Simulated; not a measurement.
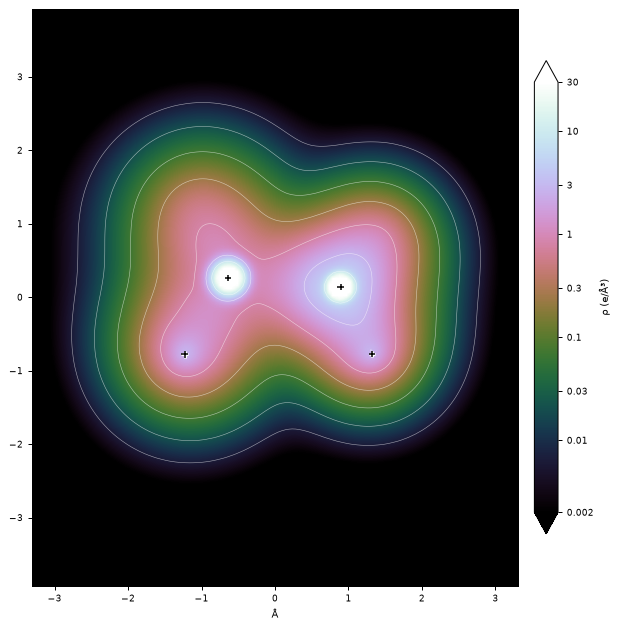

The electron density on a plane through atoms (crosses mark nuclei in the plane).

Level of theory: RKS PBE0-D4/def2-TZVPP.

Candidates:
A. GeH4S···SiH4
B. BH4N···H···AsH2
C. C2H7GaO

### Which candidate gave the map?

Candidate B: BH4N···H···AsH2 on the plane of atoms B1, N2 and H8, which holds B, N and H. B–N (1.53 Å): ρ is about 1.5 e/Å³ halfway. N–H (1.01 Å): ρ is about 2.9 e/Å³ halfway.

Run times: 3 timed runs behind this (PBE0-D4/def2-TZVPP) took 1.7 to 4.2 s of wall time each, on 4 threads of various Arm Neoverse and Intel Xeon processors. Shared hosts; development build.
